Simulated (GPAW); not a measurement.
## Property calculation, with input and output: Si₂H₅

Si₂H₅, multiplicity 2, SMILES [SiH2][SiH3], computed with RPBE/real-space grid, UKS, scalar-relativistic datasets (GPAW 26.7.0).

The geometry comes from this level: PBE0-D4/def2-TZVP.

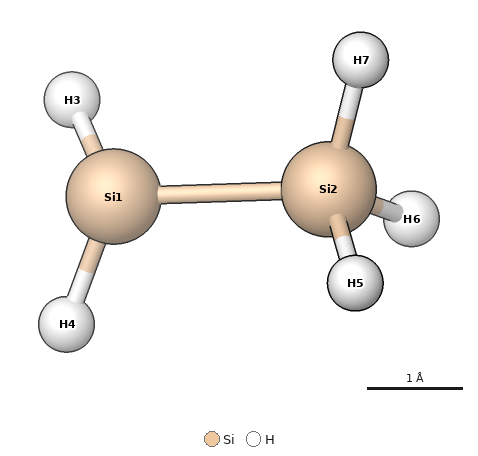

The structure (ball-and-stick view, seen at a tilt; atoms are numbered from 1 in the order of the input). Bond lengths as drawn: H–Si 1.49 Å and Si–Si 2.32 Å.

## Key numbers

- outcome: converged
- energy relative to the program's reference atoms: −25.3864 eV
- largest force: 0.237 eV/Å
- dipole moment: 0.07 D
- hardware: 1 thread of Arm Neoverse V2, 24 GiB of memory available, shared host
- wall time: 38 s
- peak memory: 1 GiB

## Input file (run.py)
```python
import numpy as np
from ase.io import read
from ase.units import Debye
from gpaw import GPAW

# Set up the molecule
atoms = read("run.sdf")
atoms.center(vacuum=4.5)
atoms.set_initial_magnetic_moments([0.5, 0.5, 0.0, 0.0, 0.0, 0.0, 0.0])

# GPAW settings
calculator = GPAW(mode="fd",
                  h=0.18,
                  xc="RPBE",
                  occupations={"name": "fermi-dirac", "width": 0.01, "fixmagmom": True},
                  maxiter=100,
                  symmetry="off",
                  txt="-")
atoms.calc = calculator

energy = atoms.get_potential_energy()
print(f"Energy: {energy:.5f} eV")
forces = atoms.get_forces()
print("Forces (eV/Ang)")
for symbol, f in zip(atoms.symbols, forces):
    print(f'{symbol:2} {f[0]:9.4f} {f[1]:9.4f} {f[2]:9.4f}')
dipole = atoms.get_dipole_moment() / Debye
print(f"Dipole                  {np.linalg.norm(dipole):.3f} D")
print("Moments:", atoms.get_magnetic_moments().round(3))
```

## File run.sdf
```

     RDKit          3D

  7  6  0  0  0  0  0  0  0  0999 V2000
   -0.2096   -1.3612   -0.1911 Si  0  0  0  0  0  3  0  0  0  0  0  0
    0.3579    0.8892   -0.0620 Si  0  0  0  0  0  4  0  0  0  0  0  0
   -0.0026   -2.1239    1.0703 H   0  0  0  0  0  0  0  0  0  0  0  0
   -1.5736   -1.6246   -0.7256 H   0  0  0  0  0  0  0  0  0  0  0  0
    0.2100    1.5028   -1.4080 H   0  0  0  0  0  0  0  0  0  0  0  0
   -0.4958    1.6431    0.8986 H   0  0  0  0  0  0  0  0  0  0  0  0
    1.7749    1.0068    0.3722 H   0  0  0  0  0  0  0  0  0  0  0  0
  2  1  1  0
  3  1  1  0
  4  1  1  0
  5  2  1  0
  6  2  1  0
  7  2  1  0
M  RAD  1   1   2
M  END
$$$$
```

Launch command:
```bash
OMP_NUM_THREADS=1 python run.py
```

## Output
```
__  _  _
 | _ |_)|_||  |
 |__||  | ||/\| - 26.7.0

units:  Angstrom and eV
cores:  1
OpenMP: False

Versions:
  Python: 3.12.14
  ASE:    3.29.0
  Numpy:  2.5.5
  Scipy:  1.18.1
  Libxc:  7.0.0

        _gpaw.cpython-312-aarch64-linux-gnu.so

Input parameters:
  mode=FD(),
  h=0.18,
  maxiter=100,
  occupations=Occupations(name='fermi-dirac', width=0.01, fixmagmom=True),
  symmetry=Symmetry(point_group=False, time_reversal=False),
  xc=XC(name='RPBE')

Diagonalizing LCAO Hamiltonian
Converting LCAO to fd mode
         .-----------------------------.
        /|                             |
       / |                             |
      /  |                             |
     /   |                             |
    /    |                             |
   /     |                             |
  /      |                             |
 *       |                             |
 |       |          H                  |
 |       |           Si  H             |
 |       |         H H                 |
 |       |         Si                  |
 |       |     H                       |
 |       .-----------------------------.
 |      /                             /
 |     /                             /
 |    /                             /
 |   /                             /
 |  /                             /
 | /                             /
 |/                             /
 *-----------------------------*

Atoms  # Å, Bohr magnetons
|   | symbol |        x |        y |        z |    initial magnetic moments |
|---|--------|----------|----------|----------|-----------------------------|
| 0 |     Si | 5.864000 | 5.262700 | 5.716900 | ( 0.0000,  0.0000,  0.5000) |
| 1 |     Si | 6.431500 | 7.513100 | 5.846000 | ( 0.0000,  0.0000,  0.5000) |
| 2 |      H | 6.071000 | 4.500000 | 6.978300 | ( 0.0000,  0.0000,  0.0000) |
| 3 |      H | 4.500000 | 4.999300 | 5.182400 | ( 0.0000,  0.0000,  0.0000) |
| 4 |      H | 6.283600 | 8.126700 | 4.500000 | ( 0.0000,  0.0000,  0.0000) |
| 5 |      H | 5.577800 | 8.267000 | 6.806600 | ( 0.0000,  0.0000,  0.0000) |
| 6 |      H | 7.848500 | 7.630700 | 6.280200 | ( 0.0000,  0.0000,  0.0000) |

Unit cell  # Å
| periodic |         x |         y |         z |   lengths |    angles |
|----------|-----------|-----------|-----------|-----------|-----------|
|       no | 12.348500 |  0.000000 |  0.000000 | 12.348500 | 90.000000 |
|       no |  0.000000 | 12.767000 |  0.000000 | 12.767000 | 90.000000 |
|       no |  0.000000 |  0.000000 | 11.478300 | 11.478300 | 90.000000 |

Number of symmetries: 1
Symmetry operations  # r_c * U_cc + t_c -> r_c
|   | kind |            matrix            |
|---|------|------------------------------|
| 0 |  E   |  1, 0, 0,  0, 1, 0,  0, 0, 1 |

BZ-sampling:
  Number of BZ points: 1
  Number of IBZ points: 1

  Monkhorst-Pack size: [1, 1, 1]
  Monkhorst-Pack shift: [0, 0, 0]

K-points  # in reciprocal-cell coordinates
|   |                                coordinates |     weight |
|---|--------------------------------------------|------------|
| 0 | (  0.00000000,   0.00000000,   0.00000000) | 1.00000000 |

Uniform wave function grid shape: (np.int64(67), np.int64(71), np.int64(63))
Spin-components: 2 (collinear spins)
Bands:           13
Projectors:      25
Spin-degeneracy: 1
Datatype:        float64

  Storage: CPU
  Wave functions: 62_335_728 bytes (62_335_728 per core)

Parallelization:
  kpt:    1
  domain: 1
  band:   1

Density:
  Valence electrons: 13.0
  Components: 2
  Grid points: [68 72 64]
  Charge: 0.0  # |e|

Potential:
  Grid points: [68 72 64]

species:
  Si:
    name:    Silicon
    Z:       14.0
    valence: 4
    core:    10
    charge:  0.0  # [|e|]
    file:    Si.RPBE.gz
    compensation charges:
      type: gauss
      rc: 0.33  # [Å]
      lmax: 2
    cutoffs:
      filter: 1.86  # [Å]
      core: 2.06  # [Å]
    projectors
    | kind |    occ | energy [eV] | rcut [Å] |
    |------|--------|-------------|----------|
    |   3s |  2.000 |     -10.793 |    1.058 |
    |   3p |  2.000 |      -4.075 |    1.058 |
    |    s |        |      16.418 |    1.058 |
    |    p |        |      23.136 |    1.058 |
    |    d |        |       0.000 |    1.058 |

    Using partial waves for Si as LCAO basis

  H:
    name:    Hydrogen
    Z:       1.0
    valence: 1
    core:    0
    charge:  0.0  # [|e|]
    file:    H.RPBE.gz
    compensation charges:
      type: gauss
      rc: 0.15  # [Å]
      lmax: 2
    cutoffs:
      filter: 0.85  # [Å]
      core: 0.53  # [Å]
    projectors
    | kind |    occ | energy [eV] | rcut [Å] |
    |------|--------|-------------|----------|
    |   1s |  1.000 |      -6.572 |    0.476 |
    |    s |        |      20.639 |    0.476 |
    |    p |        |       0.000 |    0.476 |

    Using partial waves for H as LCAO basis

Reference energy: -15842.823481  # eV

eigensolver:
  PPCG
  Converge bands: occupied
  niter=2

density mixing:
  MSR1-Mixer
  Pratt-step length: 0.05
  Maximum mixing coefficient: 0.75
  Old densities: 10
  SVD Regularization: 0.005
  Good broyden scale: 1.0
  Trust region scale: 1.0
  Backstep threshold: 4.0
  History deletion threshold: 6.0
  Fourier metric: weight=20.0, sigma=0.015

occupation numbers:
  Fixed magnetic moment: 1.000
  Fermi-Dirac:
    width: 0.0100  # eV

FastPoissonSolver using
    Stencil: 6*3+1=19 point O(h^6) finite-difference Laplacian
    FFT axes: []
    FST axes: [np.int64(2), np.int64(0), np.int64(1)]

xc functional:
  name: RPBE with 2 nearest neighbor stencil
interpolation: tri-quintic # 5. degree polynomial

Initialization done in: 2.409 s

convergence criteria:
- Maximum [total energy] change in last 3 cyles: 0.0005 eV / valence electron
- Maximum integral of absolute [dens]ity change: 0.0001 electrons / valence electron
- Maximum integral of absolute [eigenst]ate change: 4e-08 eV^2 / valence electron
maximum number of iterations: 100

SCF iterations
|iter     |     time |      energy | eigst |  dens |  magmom |
|---------|----------|-------------|-------|-------|---------|
|iter:   1| 00:00:04 |  -26.535990 | +1.14 |       |  +0.9893|
|iter:   2| 00:00:06 |  -26.457341 | +0.04 | -0.45 |  +0.9898|
|iter:   3| 00:00:09 |  -25.325254 | +0.33 | -0.48 |  +0.9973|
|iter:   4| 00:00:11 |  -25.366053 | -0.46 | -1.12 |  +0.9990|
|iter:   5| 00:00:13 |  -25.381351 | -1.47 | -1.48 |  +0.9996|
|iter:   6| 00:00:16 |  -25.386112 | -1.86 | -1.79 |  +1.0000|
|iter:   7| 00:00:18 |  -25.386361c| -2.70 | -2.50 |  +1.0000|
|iter:   8| 00:00:21 |  -25.386413c| -3.33 | -2.88 |  +1.0000|
|iter:   9| 00:00:23 |  -25.386421c| -4.02 | -3.40 |  +1.0000|
|iter:  10| 00:00:26 |  -25.386423c| -4.66 | -3.77 |  +1.0000|
|iter:  11| 00:00:28 |  -25.386424c| -5.24 | -4.10c|  +1.0000|
|iter:  12| 00:00:31 |  -25.386424c| -6.01 | -4.59c|  +1.0000|
|iter:  13| 00:00:33 |  -25.386424c| -6.53 | -4.90c|  +1.0000|
|iter:  14| 00:00:36 |  -25.386424c| -7.31 | -5.40c|  +1.0000|
|iter:  15| 00:00:38 |  -25.386424c| -7.84c| -5.65c|  +1.0000|

Converged in 15 steps
SCF loop duration: 35.318 s (2.355 s/step)
Energy contributions relative to reference atoms: (reference = -15842.823481)

Energy contributions:
  Kinetic:          31.303065
  Coulomb:         -33.233098
  Zero:             -0.061330
  External:          0.000000
  Xc:              -23.395061
  Entropy:          -0.000000
  Spinorbit:         0.000000
  ----------------------------
  Free energy:     -25.386424
  Extrapolated:    -25.386424

dipole moment: (-0.000330, 0.013037, 0.003999)  # |e|*Ang

Total magnetic moment: (0.000000, 0.000000, 1.000000)

Local magnetic moments
|        x |        y |         z |
|----------|----------|-----------|
| 0.000000 | 0.000000 |  0.287589 |  # Si   0
| 0.000000 | 0.000000 |  0.010245 |  # Si   1
| 0.000000 | 0.000000 | -0.000187 |  # H    2
| 0.000000 | 0.000000 | -0.000187 |  # H    3
| 0.000000 | 0.000000 | -0.000347 |  # H    4
| 0.000000 | 0.000000 |  0.013216 |  # H    5
| 0.000000 | 0.000000 | -0.000333 |  # H    6

Fermi levels: -2.943, -5.650
Eigenvalues  # (at kpt = [0.000, 0.000, 0.000])
| band index |      eig [eV] | occ [0-1] |      eig [eV] | occ [0-1] |
|------------|---------------|-----------|---------------|-----------|
|          0 |       -14.036 |     1.000 |       -13.805 |     1.000 |
|          1 |       -12.323 |     1.000 |       -11.998 |     1.000 |
|          2 |        -9.001 |     1.000 |        -8.918 |     1.000 |
|          3 |        -8.706 |     1.000 |        -8.602 |     1.000 |
|          4 |        -8.372 |     1.000 |        -8.316 |     1.000 |
|          5 |        -7.602 |     1.000 |        -7.419 |     1.000 |
|          6 |        -5.221 |     1.000 |        -3.518 |     0.000 |
|          7 |        -0.763 |     0.000 |        -0.630 |     0.000 |
|          8 |        -0.689 |     0.000 |        -0.505 |     0.000 |
|          9 |        -0.642 |     0.000 |        -0.465 |     0.000 |
|         10 |        -0.182 |     0.000 |         0.089 |     0.000 |
|         11 |         0.165 |     0.000 |         0.445 |     0.000 |
|         12 |         0.183 |     0.000 |         0.566 |     0.000 |

Gap: 2.755 eV
Transition (v -> c):
  (s=1, k=0, n=6, [0.00, 0.00, 0.00]) -> (s=0, k=0, n=7, [0.00, 0.00, 0.00])
No difference between direct/indirect transitions
vacuum-level: 0.000  # V
Energy: -25.38642 eV

Forces  # eV/Ang
|        x |        y |        z |
|----------|----------|----------|
|  0.12174 | -0.06886 | -0.12396 |  # Si   0
| -0.00123 | -0.02069 | -0.00502 |  # Si   1
|  0.02227 | -0.13421 |  0.19054 |  # H    2
| -0.21543 | -0.05216 | -0.08265 |  # H    3
| -0.01522 |  0.10691 | -0.19696 |  # H    4
| -0.12566 |  0.13350 |  0.14696 |  # H    5
|  0.21990 |  0.02710 |  0.06488 |  # H    6

Force computation time: 0.100  # s
Forces (eV/Ang)
Si    0.1217   -0.0689   -0.1240
Si   -0.0012   -0.0207   -0.0050
H     0.0223   -0.1342    0.1905
H    -0.2154   -0.0522   -0.0827
H    -0.0152    0.1069   -0.1970
H    -0.1257    0.1335    0.1470
H     0.2199    0.0271    0.0649
Dipole                  0.066 D
Moments: [ 0.288  0.01  -0.    -0.    -0.     0.013 -0.   ]
```
